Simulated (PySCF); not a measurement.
**C₃H₁₀O₄Si₃: density, localisation and related maps**

```xyz
20

C     3.8063   -0.1175   -0.3145
C     2.3584   -0.3580   -0.6383
O     1.9823   -0.8706   -1.6789
O     1.5457    0.0318    0.3150
C     0.1614   -0.2337    0.0544
Si   -0.2907   -0.2866   -1.8092
O    -1.6718    0.6103   -1.3303
Si   -1.2380    1.0796    0.1700
O    -2.3648    0.7983    1.2787
Si   -3.6128   -0.0529    1.8799
H     4.2244   -1.0285    0.1107
H     4.3513    0.1151   -1.2247
H     3.8981    0.6843    0.4117
H    -0.0905   -1.1485    0.5990
H    -0.7210   -1.5739   -2.3142
H     0.3143    0.6641   -2.7265
H    -0.8668    2.4750    0.2859
H    -3.0851   -0.6741    3.0953
H    -4.6336    0.9540    2.1605
H    -4.0723   -1.0573    0.9237
```

Geometry: GFN2-xTB.

Theory: PBE0/pcSseg-1, SCF density, gas phase, non-relativistic in PySCF 2.14.0.

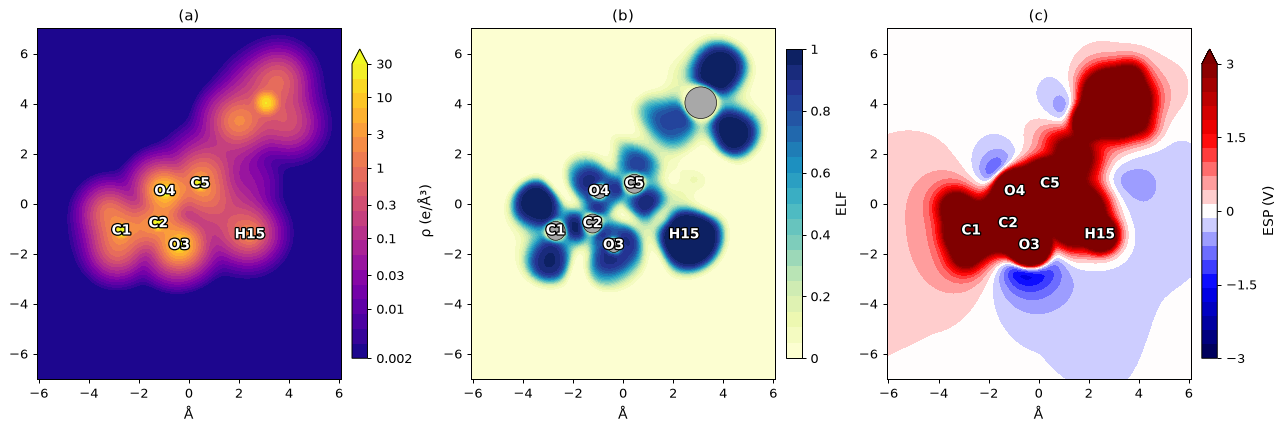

Figure 1. (a) total electron density; (b) ELF; (c) molecular electrostatic potential on the plane of atoms C2, O4 and C5. Grey discs cover the atomic cores in the ELF map.

### What do the fields say about this system?

- Atoms in the plane: C, O and H.
- C–O (1.22 Å): the density is about 3.2 e/Å³ at the midpoint; the ELF peaks at about 0.85 between the atoms (a multiple bond).
- C–C (1.50 Å): the density is about 1.7 e/Å³ at the midpoint; the ELF peaks at about 0.95 between the atoms (a covalent bond).
- C–O (1.31 Å): ρ is about 2.6 e/Å³ halfway; the ELF peaks at about 0.90 between the atoms: a shared but strongly polarised pair.
- The ELF also peaks beside O3, away from the bonds: lone-pair regions.
- In this plane, outside the dense part of the molecule, the potential is most negative (−1.6 V) near O3.

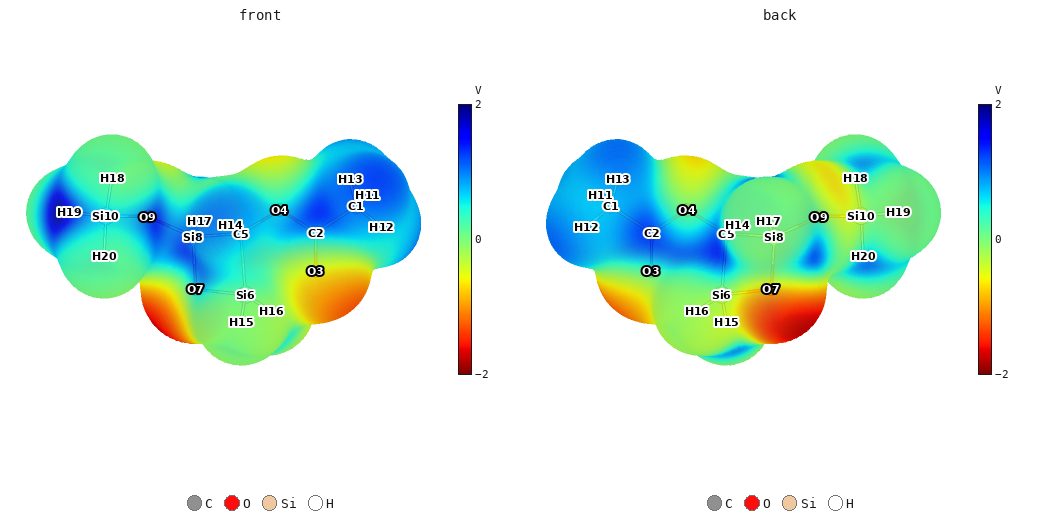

Figure 2. The electrostatic potential painted on the density surface at 0.002 e/bohr³, seen from the front and from behind; the colour scale runs from red (negative) to blue (positive).

### Describe the electrostatic potential map.

The most negative region (about −1.8 V) lies over O7, the most positive (about +1.6 V) over Si10. O7 is a likely acceptor of a hydrogen bond.

The PBE0/pcSseg-1 NMR shielding run behind this (20 atoms in its input) took 1.7 min of wall time on one thread of Intel Xeon Platinum 8259CL, with a peak memory of 1.1 GiB. The host was shared with other jobs.
